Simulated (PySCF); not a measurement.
CH₄O₂Si: geometry relaxation

- system: CH₄O₂Si, SMILES CO[Si]O
- method: PBE0-D3(BJ)/def2-SVP geometry optimisation, gas phase (PySCF 2.14.0)

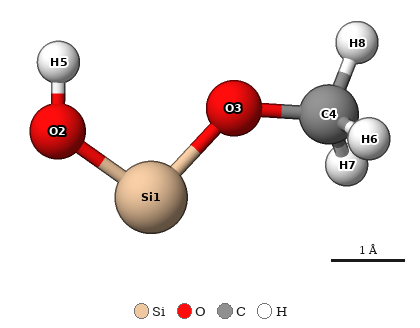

*The input geometry (ball-and-stick view, seen at a tilt; atoms are numbered from 1 in the order of the input).*

Bond lengths as drawn: C–H 1.10 to 1.11 Å, C–O 1.33 Å, H–O 0.95 Å and O–Si 1.60 to 1.69 Å.

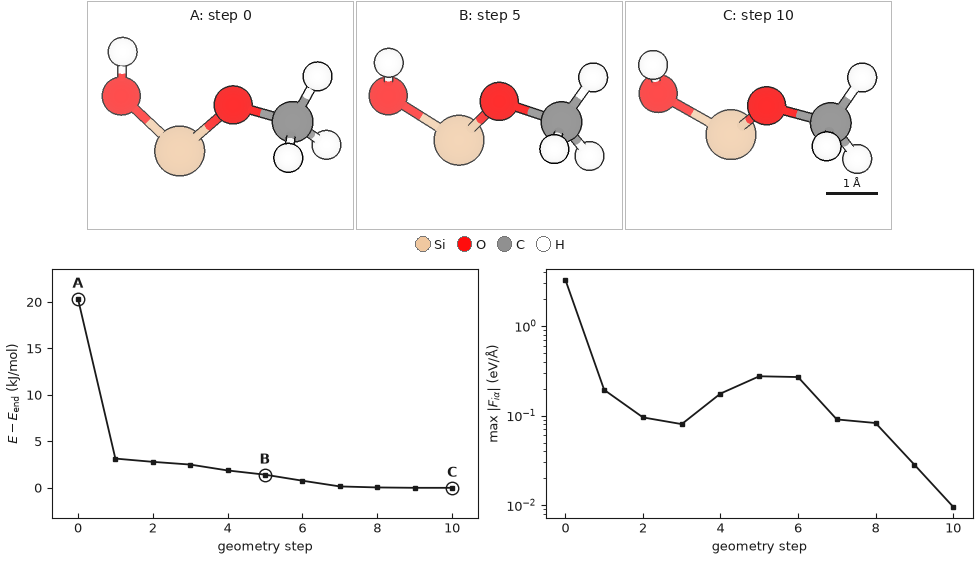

*Frames of the relaxation (ball-and-stick view, seen at a tilt) above the curves, on which the letters mark them (steps are counted from 0).*

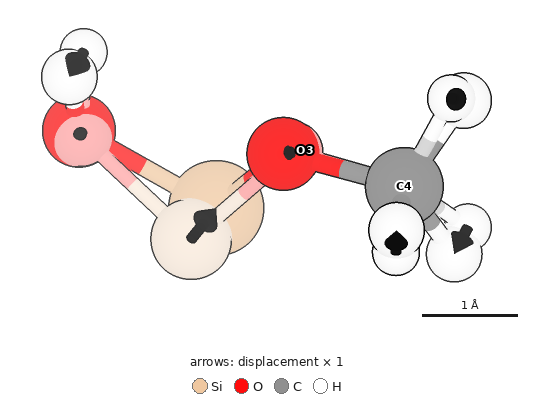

*Start (faint) and end (solid) with the displacements as black arrows, at true length (ball-and-stick view, seen at a tilt). The two geometries are laid on each other by the best rigid fit.*

The energy falls by 20.4 kJ/mol in 10 geometry steps. The largest force component goes from 3.3 to 0.0096 eV/Å. The largest move after the best rigid fit is that of Si1, 0.57 Å. Largest moves by element: Si 0.57 Å, H 0.42 Å, O 0.12 Å, C 0.05 Å. Among the contacts that change: O3–C4 1.330 → 1.402 Å, Si1–O2 1.601 → 1.662 Å, Si1–O3 1.695 → 1.679 Å, O2–H5 0.954 → 0.967 Å. Among the angles that change: Si1–O2–H5 124.3° → 115.5°, Si1–O3–C4 129.6° → 125.8°, O3–C4–H6 112.9° → 110.0°. (Atoms are counted from 1 in the order of the input.)

The input and output of the run follow.

The input
```
{"job": {"xc": "PBE0", "basis": "def2-SVP", "d3": "d3bj", "grid": 2, "kind": "geom", "shake": 0.01}, "charge": 0, "multiplicity": 1}
Si     1.252057    -0.972154    -0.363235
O      2.518825    -0.197333     0.234839
O      0.049864     0.134075     0.087389
C     -1.262166     0.094917    -0.128798
H      2.470513     0.637311     0.695250
H     -1.528342     0.283366    -1.181718
H     -1.702056    -0.882346     0.152435
H     -1.752619     0.873612     0.475939
```

The first line tells a small driver script what to run in PySCF; the rest is the geometry in Å.

Command:
```bash
OMP_NUM_THREADS=1 python <driver script> task.json out
```

Log
```
step   0  E = -479.92219611  max force = 0.063523
step   1  E = -479.92874838  max force = 0.003758
step   2  E = -479.92888242  max force = 0.001854
step   3  E = -479.92899400  max force = 0.001561
step   4  E = -479.92923533  max force = 0.003419
step   5  E = -479.92940820  max force = 0.005333
step   6  E = -479.92965578  max force = 0.005227
step   7  E = -479.92989030  max force = 0.001760
step   8  E = -479.92993200  max force = 0.001605
step   9  E = -479.92994676  max force = 0.000551
step  10  E = -479.92994774  max force = 0.000186
optimisation converged
```

Trajectory as extended XYZ (Å, eV, eV/Å), 11 frames, from step=0 to step=10
```
8
Properties=species:S:1:pos:R:3:forces:R:3 step=0 energy=-13059.34814
Si    1.2521   -0.9721   -0.3632   -1.7065  -0.5966  -0.5349
O     2.5188   -0.1973    0.2348    1.7507   0.3018   0.4070
O     0.0499    0.1341    0.0874    3.2665  -0.0880   0.2939
C    -1.2622    0.0949   -0.1288   -2.5662  -0.2067  -0.2307
H     2.4705    0.6373    0.6953   -0.1646   0.4986   0.2464
H    -1.5283    0.2834   -1.1817   -0.1270   0.0406  -0.1622
H    -1.7021   -0.8823    0.1524   -0.2162   0.0511  -0.0343
H    -1.7526    0.8736    0.4759   -0.2367  -0.0008   0.0147
8
Properties=species:S:1:pos:R:3:forces:R:3 step=1 energy=-13059.52643
Si    1.1613   -1.0491   -0.3430    0.1414  -0.0916   0.0099
O     2.4903   -0.2543    0.2607    0.0614  -0.0766  -0.0333
O     0.0037    0.0859    0.0618   -0.1000   0.1933   0.0658
C    -1.3777    0.0352   -0.1651    0.0439   0.0241  -0.0559
H     2.3336    0.6018    0.6807   -0.0568   0.0220  -0.0068
H    -1.6230    0.2932   -1.2076   -0.0186   0.0194  -0.0580
H    -1.7997   -0.9582    0.0482   -0.0624  -0.1302   0.0106
H    -1.8804    0.7637    0.4857   -0.0089   0.0396   0.0677
8
Properties=species:S:1:pos:R:3:forces:R:3 step=2 energy=-13059.53008
Si    1.1596   -1.0621   -0.3049    0.0001  -0.0661   0.0088
O     2.4981   -0.2553    0.2586    0.0134  -0.0120  -0.0099
O    -0.0012    0.0840    0.0834    0.0216   0.0953  -0.0205
C    -1.3795    0.0350   -0.1673   -0.0128  -0.0214   0.0170
H     2.3389    0.6158    0.6464   -0.0267   0.0168   0.0047
H    -1.6109    0.3161   -1.2092    0.0077   0.0079   0.0076
H    -1.8070   -0.9664    0.0192    0.0031  -0.0047  -0.0169
H    -1.8898    0.7509    0.4951   -0.0063  -0.0158   0.0093
8
Properties=species:S:1:pos:R:3:forces:R:3 step=3 energy=-13059.53312
Si    1.1530   -1.0816   -0.2609   -0.0761  -0.0139   0.0260
O     2.4973   -0.2545    0.2551    0.0127   0.0270   0.0104
O    -0.0004    0.0872    0.0988    0.0611   0.0201  -0.0802
C    -1.3762    0.0360   -0.1678   -0.0347  -0.0539   0.0467
H     2.3304    0.6318    0.6057   -0.0026  -0.0053   0.0005
H    -1.5968    0.3416   -1.2058    0.0089   0.0101   0.0350
H    -1.8009   -0.9742   -0.0121    0.0282   0.0510  -0.0226
H    -1.8982    0.7319    0.5083    0.0024  -0.0352  -0.0157
8
Properties=species:S:1:pos:R:3:forces:R:3 step=4 energy=-13059.53968
Si    1.1330   -1.1187   -0.1443   -0.1758   0.0832   0.0417
O     2.4945   -0.2551    0.2510   -0.0089   0.0827   0.0437
O     0.0045    0.1101    0.1139    0.1066  -0.1532  -0.1626
C    -1.3681    0.0371   -0.1696   -0.0513  -0.0623   0.0879
H     2.3129    0.6628    0.5016    0.0551  -0.0277  -0.0030
H    -1.5833    0.4014   -1.1900    0.0114   0.0141   0.0555
H    -1.7685   -0.9938   -0.0849    0.0587   0.1049  -0.0208
H    -1.9168    0.6743    0.5437    0.0042  -0.0418  -0.0425
8
Properties=species:S:1:pos:R:3:forces:R:3 step=5 energy=-13059.54439
Si    1.1071   -1.1418   -0.0022   -0.1845   0.1587   0.0380
O     2.4890   -0.2614    0.2688   -0.0289   0.1106   0.0291
O     0.0112    0.1431    0.1039    0.0951  -0.2742  -0.1687
C    -1.3608    0.0383   -0.1769   -0.0456  -0.0321   0.0888
H     2.3050    0.6836    0.3844    0.0984  -0.0467   0.0142
H    -1.5897    0.4666   -1.1687    0.0090   0.0059   0.0560
H    -1.7214   -1.0113   -0.1683    0.0557   0.1122  -0.0073
H    -1.9322    0.6008    0.5805    0.0009  -0.0343  -0.0500
8
Properties=species:S:1:pos:R:3:forces:R:3 step=6 energy=-13059.55113
Si    1.0887   -1.1387    0.0936   -0.0991   0.1573   0.0159
O     2.4875   -0.2642    0.3026   -0.0868   0.0874  -0.0042
O     0.0165    0.1677    0.0539    0.0644  -0.2688  -0.0808
C    -1.3608    0.0364   -0.1882   -0.0136   0.0043   0.0344
H     2.3213    0.6907    0.3256    0.1014  -0.0379   0.0222
H    -1.6253    0.4996   -1.1540    0.0023   0.0042   0.0349
H    -1.6894   -1.0218   -0.2173    0.0257   0.0667   0.0034
H    -1.9303    0.5485    0.6051    0.0058  -0.0132  -0.0258
8
Properties=species:S:1:pos:R:3:forces:R:3 step=7 energy=-13059.55751
Si    1.0861   -1.1329    0.1111    0.0796   0.0593   0.0191
O     2.4848   -0.2577    0.3327   -0.0905  -0.0084  -0.0167
O     0.0193    0.1605   -0.0137   -0.0590  -0.0701   0.0108
C    -1.3665    0.0313   -0.1976    0.0356   0.0437  -0.0205
H     2.3521    0.7012    0.3386    0.0401  -0.0128   0.0022
H    -1.6677    0.5017   -1.1474   -0.0035   0.0087  -0.0081
H    -1.6937   -1.0242   -0.2204   -0.0114  -0.0270  -0.0019
H    -1.9063    0.5381    0.6181    0.0091   0.0065   0.0151
8
Properties=species:S:1:pos:R:3:forces:R:3 step=8 energy=-13059.55864
Si    1.0866   -1.1322    0.1335    0.0825   0.0165   0.0132
O     2.4851   -0.2534    0.3356   -0.0606  -0.0248  -0.0106
O     0.0156    0.1522   -0.0143   -0.0538  -0.0153  -0.0003
C    -1.3697    0.0288   -0.2004    0.0345   0.0400  -0.0021
H     2.3669    0.7067    0.3248    0.0149   0.0017   0.0000
H    -1.6687    0.5119   -1.1444   -0.0018   0.0037  -0.0115
H    -1.7008   -1.0250   -0.2346   -0.0094  -0.0275  -0.0027
H    -1.9067    0.5290    0.6212   -0.0062   0.0055   0.0139
8
Properties=species:S:1:pos:R:3:forces:R:3 step=9 energy=-13059.55904
Si    1.0910   -1.1332    0.1409    0.0283  -0.0037   0.0046
O     2.4859   -0.2496    0.3333   -0.0146  -0.0129  -0.0029
O     0.0119    0.1439   -0.0083   -0.0230   0.0101  -0.0023
C    -1.3723    0.0277   -0.2002    0.0208   0.0079   0.0015
H     2.3756    0.7111    0.3182   -0.0026   0.0049  -0.0005
H    -1.6649    0.5164   -1.1436   -0.0033  -0.0005  -0.0027
H    -1.7082   -1.0252   -0.2407   -0.0047  -0.0054  -0.0009
H    -1.9107    0.5269    0.6217   -0.0009  -0.0005   0.0033
8
Properties=species:S:1:pos:R:3:forces:R:3 step=10 energy=-13059.55907
Si    1.0921   -1.1333    0.1450    0.0070  -0.0004   0.0003
O     2.4857   -0.2478    0.3327   -0.0015  -0.0027  -0.0005
O     0.0119    0.1431   -0.0087   -0.0096   0.0004  -0.0030
C    -1.3721    0.0270   -0.2001    0.0089   0.0025   0.0035
H     2.3746    0.7128    0.3141   -0.0023   0.0014  -0.0007
H    -1.6656    0.5178   -1.1423   -0.0007  -0.0011   0.0004
H    -1.7084   -1.0258   -0.2428    0.0002   0.0009   0.0002
H    -1.9100    0.5243    0.6234   -0.0019  -0.0010  -0.0002
```

Key numbers

- outcome: converged
- total energy: −479.929948 hartree
- dipole moment: 2.12 D
- point group: Cs
- hardware: 1 CPU thread, shared host
- wall time: 54 s
- peak memory: 0.41 GiB

Hardware used: one thread of Arm Neoverse N1. The machine was shared with other jobs.
